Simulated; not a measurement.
# CaMgSc3: one candidate of a structure search, part 2 of 2

Aim: relax a trial structure of CaMgSc3 and see where it ends.

DFT PBE, scalar-relativistic, plane waves, PAW.

### Step 4. Spin check on a coarse mesh

input.yaml reads:

```yaml
crystal:
  lattice:
    - [5.3863456724, 0.0, 0.0]
    - [0.0, 5.3863456724, 0.0]
    - [0.0, 0.0, 5.3863456724]
  atoms:
    - { symbol: Ca, position: [0.5, 0.5, 0.5] }
    - { symbol: Mg, position: [0.0, 0.0, 0.0] }
    - { symbol: Sc, position: [0.5, 0.0, 0.0], spin: 1.0 }
    - { symbol: Sc, position: [0.0, 0.5, 0.0], spin: 1.0 }
    - { symbol: Sc, position: [0.0, 0.0, 0.5], spin: 1.0 }
basis:
  ecutwfc: 420
kpoints:
  mp_grid: { grid: [4, 4, 4] }
hamiltonian:
  xc: pbe
scf:
  occupations: { method: gaussian, width: 0.1 }
  lower_state_search: "off"
output:
  forces: true
  stress: true
  eigenvalues: true
  populations: true
magnetization:
  spin_polarized: true
```

On the command line:

```sh
dft run input.yaml --threads 1 --pin off --max-ram 2048MiB --backend cpu --events-out ev --progress --plain --runs-dir out
```

The log of the run, shortened:

```text
[...]
SCF converged after 17 iterations
Magnetization: 0.0000 μB (26.5000 up, 26.5000 down)
Absolute magnetization: 0.0000 μB (∫|ρ↑−ρ↓|, with the PAW one-centre terms)
Spin contamination: 0.0000 ħ² per cell (⟨S²⟩ above its minimum at these occupations)
Per-site moments (μB) at R_I (Å): [(4.1740803867338606e-7, 1.5710976396921525), (1.6264962387443877e-6, 1.1109337949325002), (3.837376080843119e-6, 1.1109337949325002), (3.8373760811242824e-6, 1.1109337949325002), (3.837376080705888e-6, 1.1109337949325002)]
Free energy (F): -10145.156901 eV
[...]
E sigma→0 (E₀):  -10145.137234 eV
Entropy (-TS):   -0.039335 eV (-7.867 meV/atom)
Fermi energy:    6.127967 eV
[...]
--- Forces (eV/Å), atoms counted from 1 ---
  atom   1  Ca     0.00000000     0.00000000    -0.00000000
  atom   2  Mg    -0.00000000     0.00000000    -0.00000000
  atom   3  Sc     0.00000000    -0.00000000    -0.00000000
  atom   4  Sc     0.00000000    -0.00000000     0.00000000
  atom   5  Sc     0.00000000    -0.00000000    -0.00000000
[...]
--- Stress (GPa, compression-positive) ---
        0.021052       0.000000       0.000000
        0.000000       0.021052       0.000000
        0.000000       0.000000       0.021052
  P = ⅓ Tr σ = 0.0211 GPa (0.211 kbar)
--- Band table (eV; the first three rows and the last of 20) ---
[...]
--- Löwdin populations: 5 sites ---
  site symbol       q [e]    m [muB]
     0     Ca      9.0467    -0.0000
     1     Mg      9.1534     0.0000
     2     Sc     11.0808     0.0000
     3     Sc     11.0808     0.0000
     4     Sc     11.0808     0.0000
  spilling = 0.029388 (of n_electrons = 53.000000)
```

It took 11 s on 1 thread of Intel Xeon Platinum 8488C (Sapphire Rapids), shared host; peak memory 0.51 GiB.

By site:

```
atom  Löwdin electrons
 Ca1              9.05
 Mg2              9.15
 Sc3             11.08
 Sc4             11.08
 Sc5             11.08
```

The Löwdin counts miss 1.56 of the 53 electrons, which the atomic orbitals do not span, so they are no charges.

The same cell is solved with trial moments on Sc. The largest site moment that stays is 0.00 μB and the cell's total 0.00 μB. The workflow keeps spin only above 0.25 μB on a site, so the next run goes without spin.

### Step 5. Relaxation on the finer mesh

The end of the coarse run is made exact in the group found at a tolerance of 0.06 Å and reduced to its primitive cell.

input.yaml reads:

```yaml
crystal:
  lattice:
    - [5.3863456724, 0.0, 0.0]
    - [0.0, 5.3863456724, 0.0]
    - [0.0, 0.0, 5.3863456724]
  atoms:
    - { symbol: Ca, position: [0.5, 0.5, 0.5] }
    - { symbol: Mg, position: [0.0, 0.0, 0.0] }
    - { symbol: Sc, position: [0.5, 0.0, 0.0] }
    - { symbol: Sc, position: [0.0, 0.5, 0.0] }
    - { symbol: Sc, position: [0.0, 0.0, 0.5] }
basis:
  ecutwfc: 420
kpoints:
  mp_grid: { grid: [8, 8, 8] }
hamiltonian:
  xc: pbe
scf:
  occupations: { method: gaussian, width: 0.1 }
output:
  forces: true
  stress: true
  eigenvalues: true
  write_density: true
  write_potential: true
  elf: true
  volumetric_format: npy
relax:
  adjacent_minimum: "off"
  f_tol: 0.01
  max_steps: 80
  cell: { stress_tol: 0.05 }
```

On the command line:

```sh
dft run input.yaml --threads 1 --pin off --max-ram 2048MiB --backend cpu --events-out ev --progress --plain --runs-dir out
```

The log of the run, shortened:

```text
Warning: RAYON_NUM_THREADS=1 ignored (pool sized by the plan → 1); use --threads N
[...]
[... 5 set-up lines as earlier in the session ...]
[...]
Crystal: 5 atoms, lattice volume = 156.273 Å³
Basis set: ecut = 420 eV, 3071 PW (Γ), exchange–correlation on 80×80×80 points (8 copies of the dense FFT grid, shifted against one another)
Bands: 32, of which v1, the nominal top of the filled ones, is band 27 counted from 1 (26 counted from 0)
[... 1 set-up line as earlier in the session ...]
Space group: Pm-3m (ITA 221), of the structure as read, at distance tolerance 5.4e-5 Å
k-points: 35 of 512
[...]
  atom   3  Sc     0.00000000    -0.00000000    -0.00000000
  atom   4  Sc     0.00000000    -0.00000000     0.00000000
  atom   5  Sc     0.00000000    -0.00000000    -0.00000000
[...]
--- Stress (GPa, compression-positive) ---
        0.039956       0.000000       0.000000
       -0.000000       0.039956       0.000000
        0.000000       0.000000       0.039956
  P = ⅓ Tr σ = 0.0400 GPa (0.400 kbar)
--- Band table (eV; the first three rows and the last of 35) ---
[...]
--- Relaxed structure (1 steps of the walk, 1 accepted, 1 SCFs on fresh bases) ---
  F+E_penalty+E_count = -10145.15916640 eV   max|allowed force component| = 1.763e-29 eV/Å   (the final SCF, on the basis selected at the relaxed cell)
  cell:  # Å, volume = 156.2725 Å³
    - [5.3863456724, 0.0, 0.0]
    - [0.0, 5.3863456724, 0.0]
    - [0.0, 0.0, 5.3863456724]
  atoms:
    - { symbol: Ca, position: [0.5, 0.5, 0.5] }
    - { symbol: Mg, position: [0.0, 0.0, 0.0] }
    - { symbol: Sc, position: [0.5, 0.0, 0.0] }
    - { symbol: Sc, position: [0.0, 0.5, 0.0] }
    - { symbol: Sc, position: [0.0, 0.0, 0.5] }
```

Wall time 18 s (1 thread of Intel Xeon Platinum 8488C (Sapphire Rapids), shared host); peak memory 0.55 GiB.

The steps of the relaxation:

```csv
step,E - E(step 1) (eV/cell),largest force component (eV/Å),pressure (GPa),volume (Å³)
1,0.0000,0.0000,0.04,156.27
2,0.0000,0.0000,0.04,156.27
```

Step 1 is the start. Step 2 repeats the geometry before it on a plane-wave basis chosen anew for that cell, so its energy need not be comparable with the rows above.

|  | before | after | change |
| --- | --- | --- | --- |
| a (Å) | 5.386 | 5.386 | 0.0 % |
| b (Å) | 5.386 | 5.386 | 0.0 % |
| c (Å) | 5.386 | 5.386 | 0.0 % |
| volume (Å³/atom) | 31.25 | 31.25 | 0.0 % |
| shortest distance (Å) | 2.693 | 2.693 | 0.0 % |
| space group (0.01 Å) | Pm-3m | Pm-3m | same |

Forces and stress were held to the start's 48 operations: a distortion of lower symmetry was not tested.

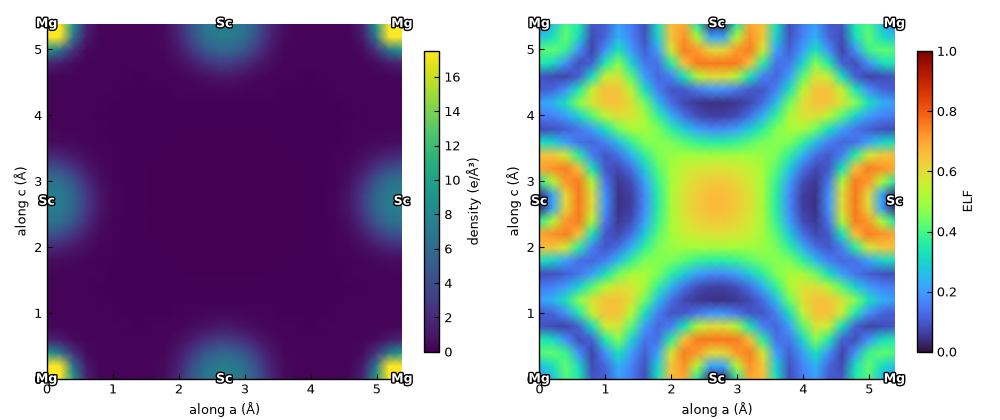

Density (left) and ELF (right) in a lattice plane of the grid's cell (edges 5.39 and 5.39 Å, at 0.000 of the third edge), which holds Mg and Sc. Only atoms in the plane are labelled; the density scale stops at 17.50 e/Å³. Both are smooth fields of the valence electrons: close to the nuclei they are not physical.

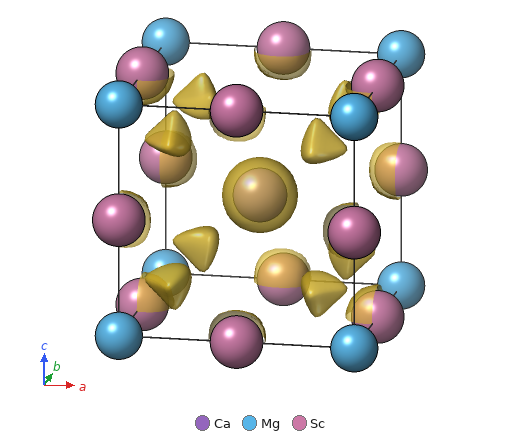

Surface of ELF = 0.70, drawn in one cell.

Maxima of ELF outside the ion cores: 0.76 between the atoms, 1.7 Å from Mg.

### Step 6. Variant: accuracy high, ecutwfc left out

Edit input.yaml of step 5 so:

```diff
@@ -11,4 +11,2 @@
     - { symbol: Sc, position: [0.0, 0.0, 0.5] }
-basis:
-  ecutwfc: 420
 kpoints:
@@ -21,8 +19,4 @@
   forces: true
+  eigenvalues: true
   stress: true
-  eigenvalues: true
-  write_density: true
-  write_potential: true
-  elf: true
-  volumetric_format: npy
 relax:
@@ -32 +26,2 @@
   cell: { stress_tol: 0.05 }
+accuracy: high
```

On the command line:

```sh
dft run input.yaml --threads 1 --pin off --max-ram 2048MiB --backend cpu --events-out ev --progress --plain --runs-dir out
```

The log of the run, shortened:

```text
Warning: RAYON_NUM_THREADS=1 ignored (pool sized by the plan → 1); use --threads N
[...]
[... 5 set-up lines as earlier in the session ...]
[...]
Crystal: 5 atoms, lattice volume = 156.273 Å³
Basis set: ecut = 420 eV, 3071 PW (Γ), exchange–correlation on 90×90×90 points (8 copies of the dense FFT grid, shifted against one another)
Bands: 32, of which v1, the nominal top of the filled ones, is band 27 counted from 1 (26 counted from 0)
[... 2 set-up lines as earlier in the session ...]
k-points: 35 of 512
[...]
  atom   3  Sc    -0.00000000    -0.00000000    -0.00000000
  atom   4  Sc     0.00000000     0.00000000     0.00000000
  atom   5  Sc     0.00000000     0.00000000     0.00000000
[...]
--- Stress (GPa, compression-positive) ---
        0.039956       0.000000       0.000000
        0.000000       0.039956       0.000000
        0.000000       0.000000       0.039956
  P = ⅓ Tr σ = 0.0400 GPa (0.400 kbar)
--- Band table (eV; the first three rows and the last of 35) ---
[...]
--- Relaxed structure (1 steps of the walk, 1 accepted, 1 SCFs on fresh bases) ---
  F+E_penalty+E_count = -10145.15916639 eV   max|allowed force component| = 1.897e-29 eV/Å   (the final SCF, on the basis selected at the relaxed cell)
  cell:  # Å, volume = 156.2725 Å³
    - [5.3863456724, 0.0, 0.0]
    - [0.0, 5.3863456724, 0.0]
    - [0.0, 0.0, 5.3863456724]
  atoms:
    - { symbol: Ca, position: [0.5, 0.5, 0.5] }
    - { symbol: Mg, position: [0.0, 0.0, 0.0] }
    - { symbol: Sc, position: [0.5, 0.0, 0.0] }
    - { symbol: Sc, position: [0.0, 0.5, 0.0] }
    - { symbol: Sc, position: [0.0, 0.0, 0.5] }
```

It took 19 s on 1 thread of Intel Xeon Platinum 8488C (Sapphire Rapids), shared host; peak memory 0.56 GiB.

| run | ending | energy change | pressure (GPa) | gap (eV) | force (eV/Å) | cycles | time |
| --- | --- | --- | --- | --- | --- | --- | --- |
| step 5 | converged | 0 | 0.0 | 0.00 | 0.00 | - | 18 s |
| variant | converged | 0.0 meV/atom | 0.0 | 0.00 | 0.00 | - | 19 s |

The changed input (accuracy level) leaves the energy the same to the digits printed.

### Step 7. Outcome

The summary covers parts 1 to 2. Changes of volume or cell count from the first structure of part 1.

```
                              quantity                                                                      value
symmetry at the end (tolerance 0.05 Å)                                                space group Pm-3m (No. 221)
                     conventional cell  a = 5.386 Å, b = 5.386 Å, c = 5.386 Å, α = 90.00°, β = 90.00°, γ = 90.00°
                                volume                                                              31.25 Å³/atom
              energy over the elements                                                              +0.59 eV/atom
                       gap on the mesh                                                               none (metal)
```

In words: The space group Pm-3m (No. 221) is kept, and the volume per atom grows by 40.3 % from the first guess. With a positive formation energy it can't be a ground state. No finished test with a distortion of lower symmetry is shown, so the end may be a saddle point. Other magnetic orders were not searched.
